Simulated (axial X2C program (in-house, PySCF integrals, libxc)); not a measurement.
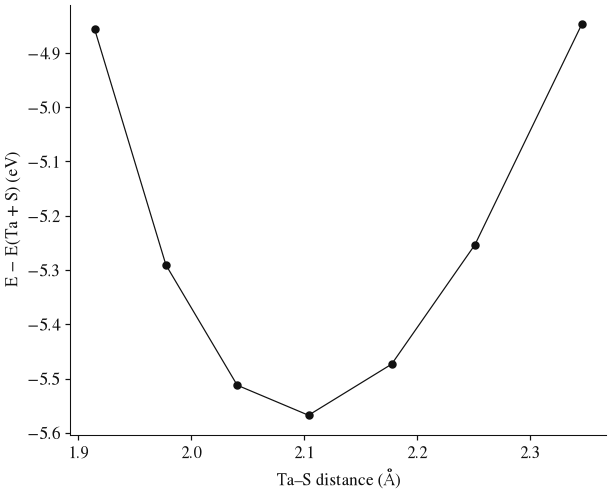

**Figure 1.** Energy at 7 bond lengths, for one set of occupations held fixed; the line joins the points. A polynomial of degree 5 through 7 points gives rₑ = 2.097 Å, ωₑ = 573.6 cm⁻¹, ωₑxₑ = 1.3 cm⁻¹ and Bₑ = 0.1411 cm⁻¹. The minimum lies 5.57 eV below Ta + S, each computed as one determinant at the same level.

TaS: relativistic diatomic calculation

TaS, single determinant with M_S = 1/2 and |Λ| = 2 (not the lowest found). Computed at this level: PBE0, spin-free X2C-1e, Ta dyall-cv3z, S dyall-av3z (cores contracted) (axial X2C program (in-house, PySCF integrals, libxc)).

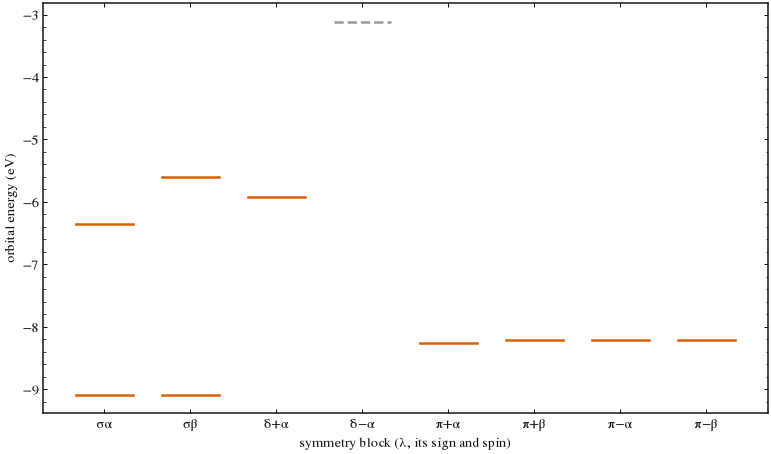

**Figure 2.** Orbital energies near the frontier at 2.10 Å, filled (solid) and empty (dashed); a label such as π−α means λ = −1 and α spin. The highest filled orbital (σβ; 53 % Ta s, 23 % Ta d) lies at −5.60 eV, the lowest empty one (δ−α; 96 % Ta d, 2 % S d) at −3.11 eV.

These pictures come from the run below.

The input:
```
{"zs": [73, 16], "q": 0, "bas": ["dyall-cv3z", "dyall-av3z"], "levels": ["PBE0", "HF", "PBE50"], "cc": true, "r0": 2.2, "thr": -1.0, "nmax": 90, "npts": 10, "nst": 2, "ntry": 6}
```

The line is the task of a batch: nuclear charges, charge, bases, the levels to run, a first guess of the distance and further settings. This report covers PBE0 without spin-orbit coupling. The log is that of the reference distance 2.104 Å.

Launched within a batch (the task file carries these settings):
```bash
python <driver script> task.json out
```

The program's output:
```
spin-free X2C-1e  PBE0
basis functions 247  fitting functions 1222  grid points 5078
iter        total energy     max residual
   1     -15998.732208700     2.92e+01
   2     -16004.380488005     4.78e-02
   3     -16004.301411487     8.97e-02
   4     -16004.448202777     2.10e-02
   5     -16004.452974590     8.99e-03
   6     -16004.455565609     3.42e-03
   7     -16004.455984250     9.17e-04
   8     -16004.456012918     1.53e-04
   9     -16004.456016578     6.48e-05
  10     -16004.456017979     3.19e-05
  11     -16004.456018331     1.57e-05
  12     -16004.456018466     3.70e-06
  13     -16004.456018470     1.36e-06
  14     -16004.456018470     4.47e-07
converged
one-electron -22552.62363919  Coulomb 6600.63234583  exact exchange -85.15016288  xc functional -261.07833711  nuclear repulsion 293.76377488
```

The points of the curve:

```tsv
R (Å)	E (hartree)	dipole (D; origin at the first atom, positive when the second is positive)	highest filled (eV)	lowest empty (eV)
1.915	−16004.429850	−2.31	−5.38	−2.72
1.978	−16004.445842	−2.53	−5.46	−2.85
2.041	−16004.453984	−2.76	−5.53	−2.98
2.104	−16004.456018	−2.99	−5.60	−3.11
2.178	−16004.452558	−3.25	−5.68	−3.27
2.251	−16004.444472	−3.51	−5.76	−3.41
2.346	−16004.429524	−3.81	−5.84	−3.59
```

Key numbers:

- outcome: converged
- bond length rₑ: 2.097 Å
- ωₑ: 573.6 cm⁻¹
- energy at the minimum: −16004.45605 hartree
- depth below the fragments: 5.57 eV
- largest ⟨S²⟩ along the curve: 0.85
- hardware: 1 thread of Arm Neoverse V1, 24 GiB of memory available, shared host
- wall time: 7.4 s

Notes:

Caveats: 7 of the 10 points asked for were kept.
